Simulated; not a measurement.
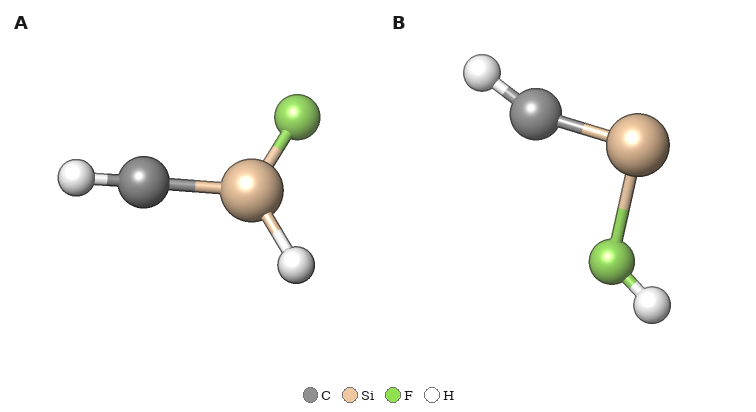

2 stationary structures of one formula. State: charge +1, singlet. Geometries: PBE0-D4/def2-TZVP. Electronic energies: PBE-D4/def2-TZVPP, without zero-point energy. No frequency run is at hand to confirm each as a minimum.

Rank them by energy, lowest first.

Answer. A is lowest; B lies 112.8 kJ/mol above it (Cs).

Time and hardware: of two timed runs behind this (PBE-D4/def2-TZVPP), the shorter took 1.4 s of wall time and the longer 1.6 s, on 2 threads of Arm Neoverse V2. Shared hosts; development build.
